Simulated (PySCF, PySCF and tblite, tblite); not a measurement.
# Pt(allyl)2 (C₆H₁₀Pt): a path driven as spin, and NMR exchange

How fast is spin in Pt(allyl)2 (C₆H₁₀Pt) (`[CH2]1=[CH]2[CH2-]->[Pt+2]<-1<-234<-[CH2]=[CH]->3[CH2-]->4`), and when do the exchanging lines merge?

Computed with tblite 0.8.0 (tight binding) and PySCF 2.14.0 (DFT, with response routines of our own); each step states its level. Atoms count from 0 throughout.

## 1. The molecule as given

17 atoms, charge 0, multiplicity 1; geometry from: force field or distance geometry start.

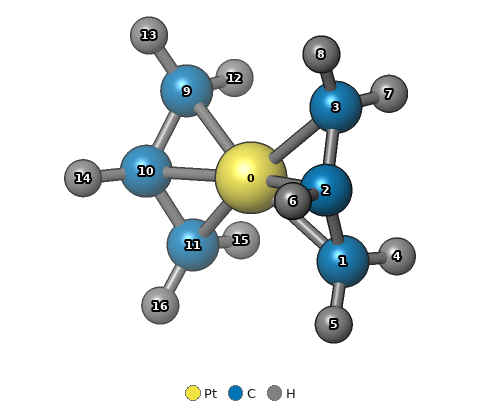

The starting geometry (platinum yellow, carbon blue, hydrogen grey), atoms numbered.

## 2. GFN2-xTB relaxation, start minimum

Job settings and geometry (Å):

```
{"job": {"xc": "GFN2-xTB", "basis": "xTB", "kind": "relax"}, "charge": 0, "multiplicity": 1}
Pt     0.073400     0.127600    -0.001800
C     -1.199800     0.420800     1.694700
C      0.183400     0.422700     2.067400
C      0.999200    -0.671300     1.736400
H     -1.740800    -0.530800     1.760500
H     -1.799300     1.283200     1.946300
H      0.630100     1.356200     2.412700
H      0.580000    -1.677800     1.804400
H      2.050700    -0.632400     2.020500
C      1.052100    -0.691900    -1.705600
C      0.245900     0.416000    -2.063300
C     -1.136200     0.413600    -1.748500
H      0.619000    -1.690500    -1.763700
H      2.115200    -0.650900    -1.950700
H      0.718900     1.349200    -2.399200
H     -1.684200    -0.523300    -1.805700
H     -1.714500     1.291800    -2.014300
```

Command:

```
> OMP_NUM_THREADS=1 python ens_run.py task.json out
```

One launch serves the whole session.

Log:

```text
step      E/eV     max force
  0    -610.26969    0.905
  1    -610.28176    0.277
  2    -610.28372    0.091
  3    -610.28444    0.064
  4    -610.28478    0.043
  5    -610.28493    0.034
  6    -610.28504    0.034
  7    -610.28511    0.023
  8    -610.28515    0.014
  9    -610.28517    0.009
 10    -610.28518    0.009
 11    -610.28519    0.010
 12    -610.28520    0.009
 13    -610.28522    0.009
 14    -610.28523    0.008
 15    -610.28523    0.006
 16    -610.28524    0.005
 17    -610.28524    0.004
 18    -610.28524    0.005
 19    -610.28525    0.005
 20    -610.28525    0.003
 21    -610.28525    0.004
 22    -610.28525    0.004
 23    -610.28525    0.004
 24    -610.28526    0.004
 25    -610.28526    0.003
```

The energy fell by 0.016 eV, and the atoms moved 0.01 Å (root mean square).

## 3. Relaxed scan, spin

Job settings and geometry (Å):

```
{"job": {"xc": "GFN2-xTB", "basis": "xTB", "coordinate": [["t", [9, [9, 10, 11], [1, 2, 3], 1], 1.0]], "kind": "drive"}, "charge": 0, "multiplicity": 1}
Pt     0.064796     0.129177     0.000160
C     -1.193454     0.417770     1.706517
C      0.175994     0.428387     2.064922
C      1.001975    -0.676635     1.746715
H     -1.738656    -0.527123     1.756696
H     -1.791765     1.286032     1.951160
H      0.631491     1.355324     2.416490
H      0.575147    -1.680065     1.801814
H      2.047988    -0.626824     2.020581
C      1.055478    -0.690225    -1.710240
C      0.246763     0.417532    -2.061068
C     -1.134113     0.416048    -1.748473
H      0.624294    -1.691551    -1.772917
H      2.110223    -0.648727    -1.949880
H      0.718711     1.340553    -2.401181
H     -1.683808    -0.524955    -1.815350
H     -1.718071     1.287330    -2.015855
```

Log:

```text
point  coordinate     E/eV
  0   -146.400     -610.23629
  1   -132.200     -610.09648
  2   -118.000     -609.86878
  3   -103.500     -609.56698
  4    -88.700     -609.21999
  5    -71.200     -609.11484
  6    -55.700     -609.09726
  7    -40.500     -609.08616
  8    -25.500     -609.08218
  9    -10.600     -609.07474
 10      4.400     -609.06668
 11     19.400     -609.05414
```

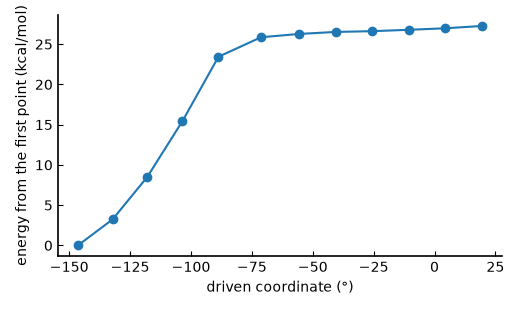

Energy along the scan.

## 4. Nudged elastic band, leg 1

The job, as its differences from that of step 3:

```diff
@@ -1,2 +1,2 @@
-{"job": {"xc": "GFN2-xTB", "basis": "xTB", "coordinate": [["t", [9, [9, 10, 11], [1, 2, 3], 1], 1.0]], "kind": "drive"}, "charge": 0, "multiplicity": 1}
+{"job": {"xc": "GFN2-xTB", "basis": "xTB", "kind": "neb"}, "charge": 0, "multiplicity": 1}
 Pt     0.064796     0.129177     0.000160
```

Log:

```text
image   E - E0 / eV
  0       0.0000
  1       0.3322
  2       1.0031
  3       1.1791
  4       1.2071
  5       1.2008
  6       1.1489
```

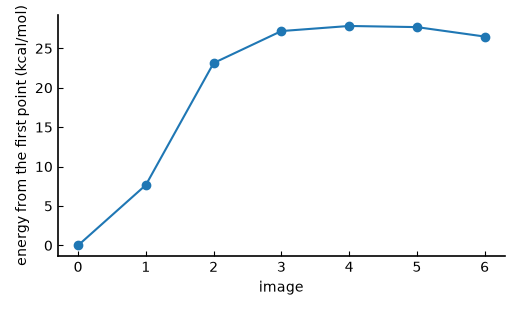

Energy along the band.

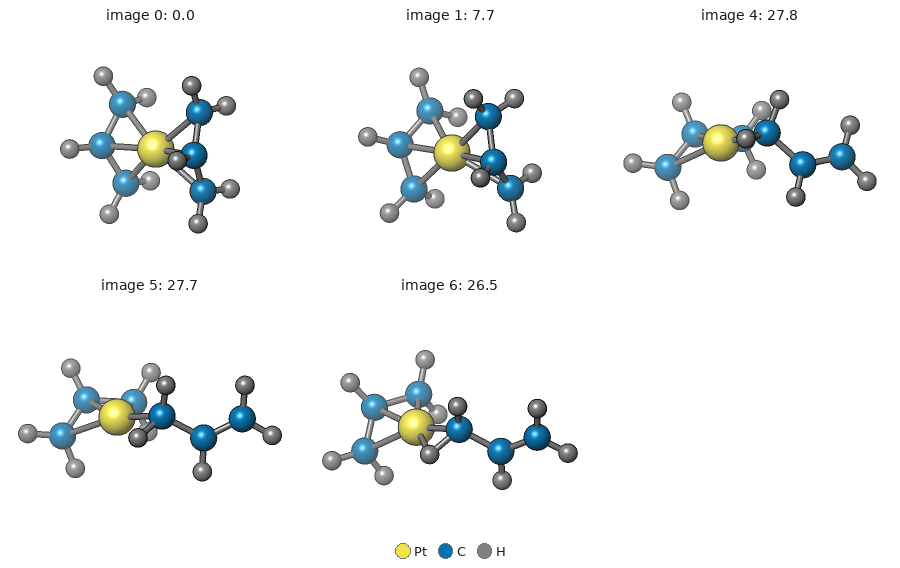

Images along the band, with energies in kcal/mol.

## 5. Saddle search, leg 1

Job settings and geometry (Å):

```
{"job": {"xc": "GFN2-xTB", "basis": "xTB", "kind": "saddle"}, "charge": 0, "multiplicity": 1}
Pt     0.624897     0.748227    -0.353822
C     -0.788988    -1.208061     2.632062
C     -0.371622     0.009024     2.291660
C      0.883899     0.290514     1.580256
H     -0.203487    -2.082765     2.403399
H     -1.729575    -1.373381     3.127853
H     -0.990253     0.864248     2.542918
H      1.628037    -0.493931     1.749555
H      1.303257     1.278144     1.878389
C     -0.216984    -0.733105    -1.445950
C      0.381307     0.135376    -2.462124
C     -0.064576     1.407303    -2.647001
H     -1.302440    -0.680396    -1.325545
H      0.190261    -1.739861    -1.361868
H      1.267222    -0.212379    -2.986052
H     -1.037000     1.718317    -2.284469
H      0.426043     2.072726    -3.339260
```

Log:

```text
step      E/eV     max force
  0    -609.07816   0.0221
  1    -609.08089   0.0673
  2    -609.07957   0.0186
  3    -609.08108   0.0352
  4    -609.08274   0.0527
  5    -609.08391   0.0383
  6    -609.08572   0.0396
  7    -609.08721   0.0810
  8    -609.08647   0.0076
  9    -609.08729   0.0107
 10    -609.08795   0.0197
 11    -609.08859   0.0078
 12    -609.08930   0.0177
 13    -609.08976   0.0261
 14    -609.08992   0.0208
 15    -609.08995   0.0062
 16    -609.08995   0.0010
lowest wavenumbers (cm-1): -42.4 38.3 71.2 117.0 150.5 184.3
```

Point group C1; 1 imaginary mode, 42i cm⁻¹, carried by C1, C11, C3. Steps downhill from it reached both ends.

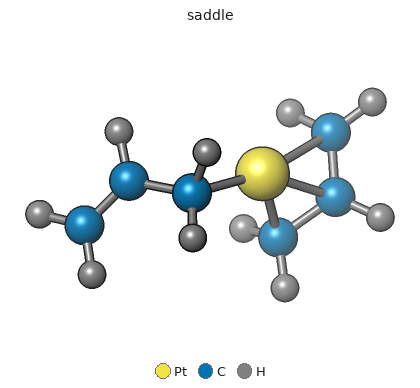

The saddle point.

## 6. Shieldings, start: PBE0/def2-TZVP+pcSseg-1

Job settings and geometry (Å):

```
{"job": {"kind": "nmr", "xc": "PBE0", "basis": {"default": "pcSseg-1", "Pt": "def2-TZVP"}, "pop": false}, "charge": 0, "multiplicity": 1}
Pt     0.064796     0.129177     0.000160
C     -1.193454     0.417770     1.706517
C      0.175994     0.428387     2.064922
C      1.001975    -0.676635     1.746715
H     -1.738656    -0.527123     1.756696
H     -1.791765     1.286032     1.951160
H      0.631491     1.355324     2.416490
H      0.575147    -1.680065     1.801814
H      2.047988    -0.626824     2.020581
C      1.055478    -0.690225    -1.710240
C      0.246763     0.417532    -2.061068
C     -1.134113     0.416048    -1.748473
H      0.624294    -1.691551    -1.772917
H      2.110223    -0.648727    -1.949880
H      0.718711     1.340553    -2.401181
H     -1.683808    -0.524955    -1.815350
H     -1.718071     1.287330    -2.015855
```

Log:

```text
coarse grid: 64736 points
cycle   1  E = -352.9456273129  dE = -1.432e+01  |g| = 1.749e+00  |ddm| = 9.003e+00
cycle   2  E = -340.9559671921  dE =  1.199e+01  |g| = 5.644e+00  |ddm| = 2.386e+01
cycle   3  E = -353.5268438775  dE = -1.257e+01  |g| = 7.868e-01  |ddm| = 2.372e+01
cycle   4  E = -353.6322954095  dE = -1.055e-01  |g| = 3.974e-01  |ddm| = 8.448e-01
cycle   5  E = -353.6738958931  dE = -4.160e-02  |g| = 5.500e-02  |ddm| = 4.081e-01
cycle   6  E = -353.6743674839  dE = -4.716e-04  |g| = 1.817e-02  |ddm| = 5.225e-02
cycle   7  E = -353.6744287560  dE = -6.127e-05  |g| = 7.388e-03  |ddm| = 2.147e-02
cycle   8  E = -353.6744384400  dE = -9.684e-06  |g| = 2.973e-03  |ddm| = 6.590e-03
final grid: 136560 points
cycle   9  E = -353.6743905844  dE =  8.059e-06  |g| = 7.085e-03  |ddm| = 8.556e-03
cycle  10  E = -353.6743409127  dE =  4.967e-05  |g| = 1.738e-02  |ddm| = 1.938e-02
cycle  11  E = -353.6744004002  dE = -5.949e-05  |g| = 6.284e-04  |ddm| = 1.380e-02
cycle  12  E = -353.6744004801  dE = -7.993e-08  |g| = 4.057e-05  |ddm| = 6.006e-04
cycle  13  E = -353.6744004804  dE = -3.371e-10  |g| = 1.624e-05  |ddm| = 4.755e-05
converged SCF energy = -353.6744004804

GIAO shielding tensors (ppm)
atom      isotropic    diamagn.    paramagn.     s11        s22        s33       span
  0 Pt         nan         nan         nan        nan        nan        nan        nan
  1 C      132.843     254.315    -121.472     90.385    134.559    173.584     83.199
  2 C       78.591     257.224    -178.634     19.055     48.518    168.198    149.143
  3 C      133.151     254.315    -121.164     90.849    134.945    173.659     82.810
  4 H       29.235      31.800      -2.565     21.903     23.457     42.345     20.442
  5 H       27.774      30.975      -3.201     21.171     25.207     36.946     15.775
  6 H       26.644      31.646      -5.002     20.881     22.585     36.466     15.584
  7 H       29.241      31.800      -2.559     21.925     23.475     42.324     20.399
  8 H       27.796      30.979      -3.182     21.189     25.205     36.994     15.805
  9 C      132.870     254.309    -121.439     90.440    134.574    173.595     83.156
 10 C       78.593     257.226    -178.633     19.051     48.542    168.186    149.135
 11 C      133.112     254.316    -121.204     90.809    134.874    173.652     82.844
 12 H       29.238      31.799      -2.562     21.914     23.458     42.341     20.427
 13 H       27.775      30.975      -3.199     21.172     25.205     36.949     15.776
 14 H       26.641      31.643      -5.002     20.879     22.582     36.463     15.584
 15 H       29.238      31.799      -2.562     21.927     23.472     42.315     20.388
 16 H       27.795      30.979      -3.183     21.186     25.205     36.995     15.809
```

Wall time 30 s (1 thread of Arm Neoverse V1, shared host); peak memory 0.79 GiB.

Key values: HOMO -6.13 eV, LUMO -0.11 eV; dipole 0.18 D.

(Part 1 of 2 ends here.)
